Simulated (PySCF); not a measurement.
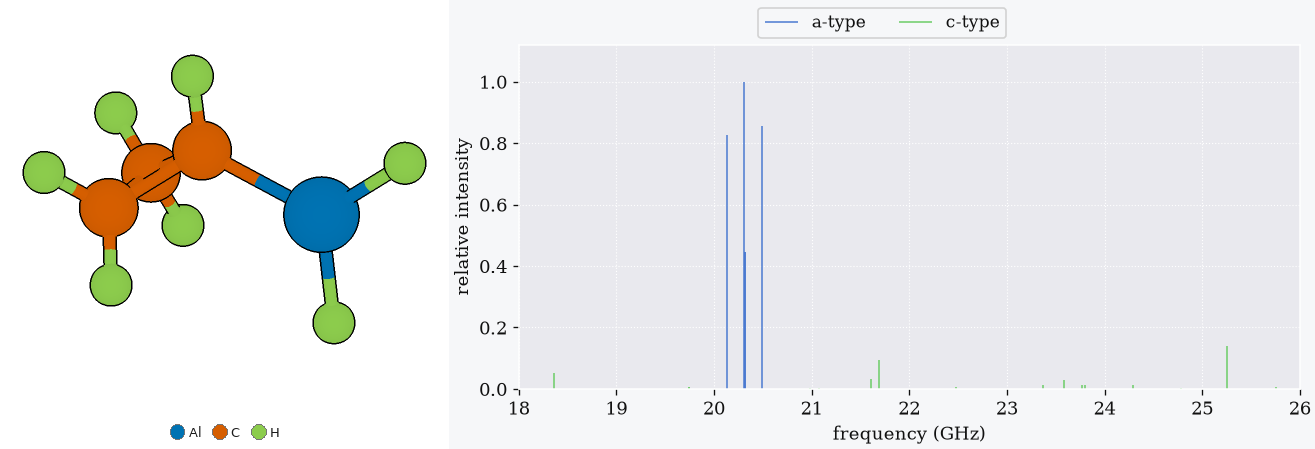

C₃H₇Al, SMILES [AlH2][CH]1CC1, singlet. Simulated rotational absorption lines between 18 and 26 GHz at 10 K: rigid rotor with the equilibrium constants and dipole of one optimised conformer (PBE0-D3(BJ)/def2-SVP, PySCF 2.14.0), commonest isotopes; no centrifugal distortion, hyperfine structure, internal rotation or nuclear-spin weights; lines within 1 MHz of each other are summed. Lines of different type are drawn apart.

Question: What are the rotational constants, and what kind of rotor is it?

Answer: Rotational constants A, B, C = 14.92, 3.446, 3.325 GHz; Ray's κ = −0.98, a near-prolate asymmetric top.

Question: Assign the strongest lines, as J(Ka,Kc).

Answer:
| GHz | upper | lower | type | relative intensity |
| --- | --- | --- | --- | --- |
| 20.31 | 3(0,3) | 2(0,2) | a | 1.00 |
| 20.50 | 3(1,2) | 2(1,1) | a | 0.86 |
| 20.13 | 3(1,3) | 2(1,2) | a | 0.83 |
| 20.32 | 3(2,1) | 2(2,0) | a | 0.45 |
| 20.31 | 3(2,2) | 2(2,1) | a | 0.45 |
| 25.26 | 2(1,1) | 1(0,1) | c | 0.14 |
| 21.69 | 5(0,5) | 4(1,3) | c | 0.09 |
| 18.36 | 1(1,0) | 0(0,0) | c | 0.05 |

Note: coarse grid, loose stop and no frequency check, small forces are noise and the end may be a saddle.

The PBE0-D3(BJ)/def2-SVP geometry optimisation behind this (11 atoms in its input) needed 11 s on one thread (processor not recorded).
